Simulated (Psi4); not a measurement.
# AlH2F: geometry relaxation

System: AlH2F, SMILES [F][AlH2].
Method: PBE0/def2-TZVP, RKS, dispersion D4 (Psi4 1.11).

The geometry comes from this level: own PBE0/def2-TZVP.

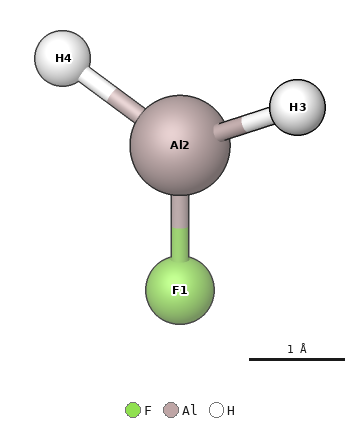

Fig. 1: The structure as given in the input (ball-and-stick view, seen at a tilt; atoms are numbered from 1 in the order of the input). Sticks mark near contacts. Bond lengths as drawn: Al–F 1.65 Å and Al–H 1.58 Å.

**Input (calc.in)**
```
memory 3300 MB

molecule mol {
  0 1
  F     -0.328660    -0.040120     1.576060
  Al     0.038160    -0.022430    -0.032680
  H     -0.394540    -1.280620    -0.876960
  H      0.790510     1.249860    -0.578890
  units angstrom
  symmetry c1
}

set {
  basis                   def2-TZVP
  reference               rks
  scf_type                df
  geom_maxiter            50
  max_force_g_convergence 0.0002
}

optimize('pbe0-d4')
print_variables()
```

Command:
```bash
psi4 calc.in calc.out -n 2
```

**The program's output**
```
Psi4 1.11 release

gradient() will perform analytic gradient computation.

   => Loading Basis Set <=

    Name: DEF2-TZVP
    Role: ORBITAL
    Keyword: BASIS

   => PBE0-D4(BJ,EEQ)ATM: Empirical Dispersion <=

        a1 =       0.400856
        a2 =       5.029288
       alp =      16.000000
        s6 =       1.000000
        s8 =       1.200655
        s9 =       1.000000
        ga =       3.000000
        gc =       2.000000
        wf =       6.000000

         ---------------------------------------------------------
                                   SCF
                              RKS Reference
                        2 Threads,   3147 MiB Core
         ---------------------------------------------------------

  ==> Geometry <==

    Molecular point group: c1
    Full point group: C1

    Geometry (in Angstrom), charge = 0, multiplicity = 1:

       Center              X                  Y                   Z               Mass
    ------------   -----------------  -----------------  -----------------  -----------------
         F           -0.228331386083    -0.010983729545     1.001140022434    18.998403162730
         AL           0.138488613917     0.006706270455    -0.607599977566    26.981538530000
         H           -0.294211386083    -1.251483729545    -1.451879977566     1.007825032230
         H            0.890838613917     1.278996270455    -1.153809977566     1.007825032230

  Running in c1 symmetry.

  Rotational constants: A =      4.23648  B =      0.49414  C =      0.44252 [cm^-1]
  Rotational constants: A = 127006.52776  B =  14813.83822  C =  13266.46194 [MHz]
  Nuclear repulsion =   49.904399996901098

  Charge       = 0
  Multiplicity = 1
  Electrons    = 24
  Nalpha       = 12
  Nbeta        = 12

  ==> Algorithm <==

  SCF Algorithm Type is DF.
  DIIS enabled.
  MOM disabled.
  Fractional occupation disabled.
  Guess Type is SAD.
  Energy threshold   = 1.00e-08
  Density threshold  = 1.00e-08
  Integral threshold = 1.00e-12

  ==> Primary Basis <==

  Basis Set: DEF2-TZVP
    Blend: DEF2-TZVP
    Number of shells: 32
    Number of basis functions: 80
    Number of Cartesian functions: 90
    Spherical Harmonics?: true
    Max angular momentum: 3

  ==> DFT Potential <==

   => LibXC <=

    Version 7.1.2

   => Composite Functional: PBE0-D4BJEEQATM <=

    PBE0-d4bjeeqatm Hyb-GGA Exchange-Correlation Functional

    Deriv               =              1
    GGA                 =           TRUE
    Meta                =          FALSE

    Exchange Hybrid     =           TRUE
    MP2 Hybrid          =          FALSE

   => Exchange Functionals <=

    0.7500   Perdew, Burke & Ernzerhof

   => Exact (HF) Exchange <=

    0.2500               HF

   => Correlation Functionals <=

    1.0000   Perdew, Burke & Ernzerhof

   => LibXC Density Thresholds  <==

    XC_HYB_GGA_XC_PBEH:  1.00E-15

   => Molecular Quadrature <=

    Radial Scheme          =       TREUTLER
    Pruning Scheme         =           NONE
    Nuclear Scheme         =       TREUTLER

    Blocking Scheme        =         OCTREE
    BS radius alpha        =              1
    Pruning alpha          =              1
    Radial Points          =             75
    Spherical Points       =            302
    Total Points           =          87764
    Total Blocks           =            715
    Max Points             =            255
    Max Functions          =             79
    Weights Tolerance      =       1.00E-15

   => Loading Basis Set <=

    Name: (DEF2-TZVP AUX)
    Role: JKFIT
    Keyword: DF_BASIS_SCF

  ==> Integral Setup <==

  DFHelper Memory: AOs need 0.013 GiB; user supplied 2.144 GiB.
  SCF_SUBTYPE=INCORE selected. In-core MEM_DF algorithm will be used.
  Using in-core AOs.

  ==> MemDFJK: Density-Fitted J/K Matrices <==

    J tasked:                   Yes
    K tasked:                   Yes
    wK tasked:                   No
    Memory [MiB]:              2195
    Algorithm:                 Core
    Schwarz Cutoff:           1E-12
    Mask sparsity (%):       0.2812
    Fitting Condition:        1E-10

   => Auxiliary Basis Set <=

  Basis Set: (DEF2-TZVP AUX)
    Blend: DEF2-UNIVERSAL-JKFIT
    Number of shells: 75
    Number of basis functions: 241
    Number of Cartesian functions: 288
    Spherical Harmonics?: true
    Max angular momentum: 4

  Cached 100.0% of DFT collocation blocks in 0.161 [GiB].

  Minimum eigenvalue in the overlap matrix is 7.4394806066E-03.
  Reciprocal condition number of the overlap matrix is 1.7290150920E-03.
    Using symmetric orthogonalization.

  ==> Pre-Iterations <==

  SCF Guess: Superposition of Atomic Densities via on-the-fly atomic UHF (no occupation information).

   -------------------------
    Irrep   Nso     Nmo
   -------------------------
     A         80      80
   -------------------------
    Total      80      80
   -------------------------

  ==> Iterations <==

                           Total Energy        Delta E     RMS |[F,P]|

   @DF-RKS iter SAD:  -342.75708130997424   -3.42757e+02   0.00000e+00
   @DF-RKS iter   1:  -343.28648067118763   -5.29399e-01   6.40405e-03 DIIS/ADIIS
   @DF-RKS iter   2:  -343.15765432675261    1.28826e-01   1.04504e-02 DIIS/ADIIS
   @DF-RKS iter   3:  -343.36667141075856   -2.09017e-01   7.84984e-04 DIIS/ADIIS
   @DF-RKS iter   4:  -343.36774392623948   -1.07252e-03   1.03653e-04 DIIS/ADIIS
   @DF-RKS iter   5:  -343.36775505990039   -1.11337e-05   2.58813e-05 DIIS
   @DF-RKS iter   6:  -343.36775663702576   -1.57713e-06   2.13138e-06 DIIS
   @DF-RKS iter   7:  -343.36775664839536   -1.13696e-08   2.89684e-07 DIIS
   @DF-RKS iter   8:  -343.36775664856339   -1.68029e-10   5.74800e-08 DIIS
   @DF-RKS iter   9:  -343.36775664857038   -6.99174e-12   3.36242e-09 DIIS
  Energy and wave function converged.

  ==> Post-Iterations <==

   Electrons on quadrature grid:
      Ntotal   =   23.9999802986 ; deviation = -1.970e-05

    Orbital Energies [Eh]
    ---------------------

    Doubly Occupied:

       1A    -56.167300     2A    -24.731009     3A     -4.198807
       4A     -2.733962     5A     -2.726975     6A     -2.724490
       7A     -1.174330     8A     -0.484791     9A     -0.426057
      10A     -0.425295    11A     -0.394173    12A     -0.323113

    Virtual:

      13A     -0.050318    14A      0.006578    15A      0.035420
      16A      0.102027    17A      0.127681    18A      0.144439
      19A      0.187952    20A      0.195880    21A      0.200477
      22A      0.224323    23A      0.270055    24A      0.313668
      25A      0.353015    26A      0.422011    27A      0.460706
      28A      0.602574    29A      0.681447    30A      0.697179
      31A      0.697940    32A      0.704865    33A      0.722033
      34A      0.734501    35A      0.780592    36A      0.804382
      37A      0.825060    38A      0.852990    39A      0.886928
      40A      0.912910    41A      0.913158    42A      1.028422
      43A      1.117185    44A      1.680220    45A      1.759566
      46A      1.792053    47A      1.929509    48A      1.951029
      49A      1.982005    50A      2.048326    51A      2.068815
      52A      2.095731    53A      2.172883    54A      2.278740
      55A      2.373178    56A      2.534346    57A      2.619292
      58A      2.652347    59A      2.785633    60A      3.301942
      61A      3.337306    62A      3.670742    63A      3.972610
      64A      6.894095    65A      6.899602    66A      6.907337
      67A      6.907448    68A      6.910409    69A      6.911329
      70A      6.913584    71A      7.439527    72A      8.354560
      73A      8.377155    74A      8.548354    75A      8.584955
      76A      8.687341    77A      9.179377    78A      9.284615
      79A      9.619773    80A     56.897428

    Final Occupation by Irrep:
              A
    DOCC [    12 ]
    NA   [    12 ]
    NB   [    12 ]

  @DF-RKS Final Energy:  -343.36775664857038

   => Energetics <=

    Nuclear Repulsion Energy =             49.9043999969010983
    One-Electron Energy =                -577.5723429043404167
    Two-Electron Energy =                 206.7613661029365630
    DFT Exchange-Correlation Energy =     -22.4601939729350839
    Empirical Dispersion Energy =          -0.0009858711325916
    VV10 Nonlocal Energy =                  0.0000000000000000
    Total Energy =                       -343.3677566485703778

Computation Completed

Properties will be evaluated at   0.000000,   0.000000,   0.000000 [a0]

Properties computed using the SCF density matrix

 Multipole Moments:

 ------------------------------------------------------------------------------------
     Multipole            Electronic (a.u.)      Nuclear  (a.u.)        Total (a.u.)
 ------------------------------------------------------------------------------------

 L = 1.  Multiply by 2.5417464519 to convert [e a0] to [Debye]
 Dipole X            :         -0.5283039            0.6462802            0.1179763
 Dipole Y            :         -0.0234224            0.0299342            0.0065118
 Dipole Z            :          2.2991258           -2.8236845           -0.5245586
 Magnitude           :                                                    0.5377012

 ------------------------------------------------------------------------------------

	total time  =          4 seconds =       0.07 minutes

         ------------------------------------------------------------
                                   SCF GRAD
         ------------------------------------------------------------

  ==> Geometry <==

    Molecular point group: c1
    Full point group: C1

    Geometry (in Angstrom), charge = 0, multiplicity = 1:

       Center              X                  Y                   Z               Mass
    ------------   -----------------  -----------------  -----------------  -----------------
         F           -0.228331386083    -0.010983729545     1.001140022434    18.998403162730
         AL           0.138488613917     0.006706270455    -0.607599977566    26.981538530000
         H           -0.294211386083    -1.251483729545    -1.451879977566     1.007825032230
         H            0.890838613917     1.278996270455    -1.153809977566     1.007825032230

  Nuclear repulsion =   49.904399996901098

  ==> Basis Set <==

  Basis Set: DEF2-TZVP
    Blend: DEF2-TZVP
    Number of shells: 32
    Number of basis functions: 80
    Number of Cartesian functions: 90
    Spherical Harmonics?: true
    Max angular momentum: 3

  ==> DFJKGrad: Density-Fitted SCF Gradients <==

    Gradient:                    1
    J tasked:                  Yes
    K tasked:                  Yes
    wK tasked:                  No
    Integrals threads:           2
    Memory [MiB]:             2360
    Schwarz Cutoff:          1E-12
    Fitting Condition:       1E-10

   => Auxiliary Basis Set <=

  Basis Set: (DEF2-TZVP AUX)
    Blend: DEF2-UNIVERSAL-JKFIT
    Number of shells: 75
    Number of basis functions: 241
    Number of Cartesian functions: 288
    Spherical Harmonics?: true
    Max angular momentum: 4

  ==> DFT Potential <==

   => LibXC <=

    Version 7.1.2

   => Composite Functional: PBE0-D4BJEEQATM <=

    PBE0-d4bjeeqatm Hyb-GGA Exchange-Correlation Functional

    Deriv               =              1
    GGA                 =           TRUE
    Meta                =          FALSE

    Exchange Hybrid     =           TRUE
    MP2 Hybrid          =          FALSE

   => Exchange Functionals <=

    0.7500   Perdew, Burke & Ernzerhof

   => Exact (HF) Exchange <=

    0.2500               HF

   => Correlation Functionals <=

    1.0000   Perdew, Burke & Ernzerhof

   => LibXC Density Thresholds  <==

    XC_HYB_GGA_XC_PBEH:  1.00E-15

   => Molecular Quadrature <=

    Radial Scheme          =       TREUTLER
    Pruning Scheme         =           NONE
    Nuclear Scheme         =       TREUTLER

    Blocking Scheme        =         OCTREE
    BS radius alpha        =              1
    Pruning alpha          =              1
    Radial Points          =             75
    Spherical Points       =            302
    Total Points           =          87764
    Total Blocks           =            715
    Max Points             =            255
    Max Functions          =             79
    Weights Tolerance      =       1.00E-15

  -Total Gradient:
     Atom            X                  Y                   Z
    ------   -----------------  -----------------  -----------------
       1        0.000013271714    -0.000012475401     0.000059215471
       2       -0.000024702445     0.000042604320    -0.000284168049
       3        0.000002428842    -0.000044725737     0.000060710086
       4        0.000030765885     0.000015765857     0.000067803923

	total time  =          0 seconds =       0.00 minutes

    			-----------------------------------------

    			 OPTKING 3.0: for geometry optimizations

    			        with contributions from

    			-----------------------------------------

	                            ===> Fragment 1 <==

	 Z (Atomic Numbers)          Masses                          Geom
	       9.000000            18.998403         -0.43148379 -0.02075624  1.89188046
	      13.000000            26.981539          0.26170555  0.01267301 -1.14819755
	       1.000000             1.007825         -0.55597894 -2.36496150 -2.74365552
	       1.000000             1.007825          1.68344100  2.41695267 -2.18038486

	 - Coordinate -           - BOHR/RAD -       - ANG/DEG -
	 R(1,2)           =         3.118285           1.650126
	 R(2,3)           =         2.977791           1.575779
	 R(2,4)           =         2.977802           1.575785
	 B(1,2,3)         =         2.040640         116.920034
	 B(1,2,4)         =         2.040615         116.918623
	 B(3,2,4)         =         2.201929         126.161231
	 O(1,2,3,4)       =         0.001961           0.112366
	 O(3,2,1,4)       =        -0.001776          -0.101744
	 O(4,2,1,3)       =         0.001776           0.101745

	        --- Internal Coordinate Step in ANG or DEG, aJ/ANG or AJ/DEG ---
	-------------------------------------------------------------------------------
	           Coordinate      Previous         Force          Change          New
	           ----------      --------        ------          ------        ------
	               R(1,2)       1.65013       -0.00066       -0.00010       1.65003
	               R(2,3)       1.57578        0.00007        0.00003       1.57581
	               R(2,4)       1.57578        0.00006        0.00003       1.57581
	             B(1,2,3)     116.92003        0.00001        0.02162     116.94166
	             B(1,2,4)     116.91862        0.00001        0.02234     116.94096
	             B(3,2,4)     126.16123       -0.00001       -0.07387     126.08736
	           O(1,2,3,4)       0.11237       -0.00000       -1.95147      -1.83910
	           O(3,2,1,4)      -0.10174        0.00000        1.76884       1.66709
	           O(4,2,1,3)       0.10175       -0.00000       -1.76885      -1.66710
	-------------------------------------------------------------------------------

	                                 ==> Convergence Check <==

	Measures of convergence in internal coordinates in au.

	Criteria marked as inactive (o), active & met (*), and active & unmet ( ).

	----------------------------------------------------------------------------------------------~
	   Step    Total Energy     Delta E     Max Force     RMS Force      Max Disp      RMS Disp   ~
	----------------------------------------------------------------------------------------------~
	  Convergence Criteria              o    2.00e-04 *             o             o             o~
	----------------------------------------------------------------------------------------------~
	     1    -343.36775665   -3.43e+02 o    1.79e-04 *    7.98e-05 o    3.41e-02 o    1.85e-02 o  ~
	----------------------------------------------------------------------------------------------

Next Geometry in Ang
	Fragment 1 (Ang)

	    F  -0.2317605725  -0.0093200407   1.0006194703
	   Al   0.1495774540   0.0011760250  -0.6047026677
	    H  -0.2978589608  -1.2491603813  -1.4530206959
	    H   0.8868265349   1.2805394788  -1.1550460169

    Final optimized geometry and variables:
    Molecular point group: c1
    Full point group: C1

    Geometry (in Angstrom), charge = 0, multiplicity = 1:

    F           -0.228331386083    -0.010983729545     1.001140022434
    AL           0.138488613917     0.006706270455    -0.607599977566
    H           -0.294211386083    -1.251483729545    -1.451879977566
    H            0.890838613917     1.278996270455    -1.153809977566

  Variable Map:
  ----------------------------------------------------------------------------
  "CURRENT ENERGY"                                  =>    -343.367756648570
  "CURRENT REFERENCE ENERGY"                        =>    -343.367756648570
  "DD SOLVATION ENERGY"                             =>       0.000000000000
  "DFT FUNCTIONAL TOTAL ENERGY"                     =>    -343.366770777438
  "DFT TOTAL ENERGY"                                =>    -343.367756648570
  "DFT VV10 ENERGY"                                 =>       0.000000000000
  "DFT XC ENERGY"                                   =>     -22.460193972935
  "DISPERSION CORRECTION ENERGY"                    =>      -0.000985871133
  "GRID ELECTRONS ALPHA"                            =>      11.999990149325
  "GRID ELECTRONS BETA"                             =>      11.999990149325
  "GRID ELECTRONS TOTAL"                            =>      23.999980298650
  "NUCLEAR REPULSION ENERGY"                        =>      49.904399996901
  "ONE-ELECTRON ENERGY"                             =>    -577.572342904340
  "OPTIMIZATION ITERATIONS"                         =>       1.000000000000
  "PBE0-D4(BJ,EEQ)ATM DISPERSION CORRECTION ENERGY" =>      -0.000985871133
  "PCM POLARIZATION ENERGY"                         =>       0.000000000000
  "PE ENERGY"                                       =>       0.000000000000
  "SCF ITERATION ENERGY"                            =>    -343.367756648570
  "SCF ITERATIONS"                                  =>       9.000000000000
  "SCF TOTAL ENERGY"                                =>    -343.367756648570
  "TWO-ELECTRON ENERGY"                             =>     206.761366102937
  "XC GRID RADIAL POINTS"                           =>      75.000000000000
  "XC GRID SPHERICAL POINTS"                        =>     302.000000000000
  "XC GRID TOTAL POINTS"                            =>   87764.000000000000

  Array Variable Map:
  ----------------------------------------------------------------------------
  "-D GRADIENT"                                     =>      -0.000010223703 ... -0.000002585104 4 by 3
  "CURRENT DIPOLE"                                  =>       0.117976281547 ... -0.524558620567 1 by 3
  "CURRENT GRADIENT"                                =>       0.000013271714 ... 0.000067803923 4 by 3
  "DFT TOTAL GRADIENT"                              =>       0.000013271714 ... 0.000067803923 4 by 3
  "DISPERSION CORRECTION GRADIENT"                  =>      -0.000010223703 ... -0.000002585104 4 by 3
  "PBE0-D4(BJ,EEQ)ATM DISPERSION CORRECTION GRADIENT" =>      -0.000010223703 ... -0.000002585104 4 by 3
  "SCF DIPOLE"                                      =>       0.117976281547 ... -0.524558620567 1 by 3
  "SCF TOTAL ENERGIES"                              =>    -342.757081309974 ... -343.367756648570 1 by 10
  "SCF TOTAL GRADIENT"                              =>       0.000013271714 ... 0.000067803923 4 by 3

    Psi4 run time: 0:00:05.85
```

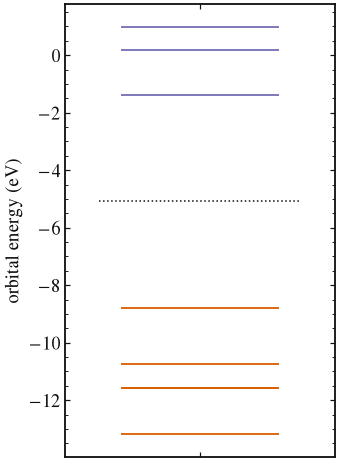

Fig. 2: Orbital energies near the frontier; the dotted line parts filled from empty levels, and levels within 0.02 eV of each other stand side by side. Highest filled −8.79 eV, lowest empty −1.37 eV, 7.42 eV apart.

**Results in brief**

```json
{"quantity": "outcome", "value": "converged"}
{"quantity": "total energy", "value": "−343.367757 hartree"}
{"quantity": "dispersion energy", "value": "−0.000986 hartree"}
{"quantity": "basis functions", "value": "80"}
{"quantity": "HOMO", "value": "−8.79 eV"}
{"quantity": "LUMO", "value": "−1.37 eV"}
{"quantity": "dipole moment", "value": "1.37 D"}
{"quantity": "hardware", "value": "2 threads of Intel Xeon @ 2.50GHz (Skylake/Cascade Lake), 160 GiB of memory available, shared host"}
{"quantity": "wall time", "value": "7.5 s (CPU time 14 s)"}
{"quantity": "peak memory", "value": "0.41 GiB"}
```
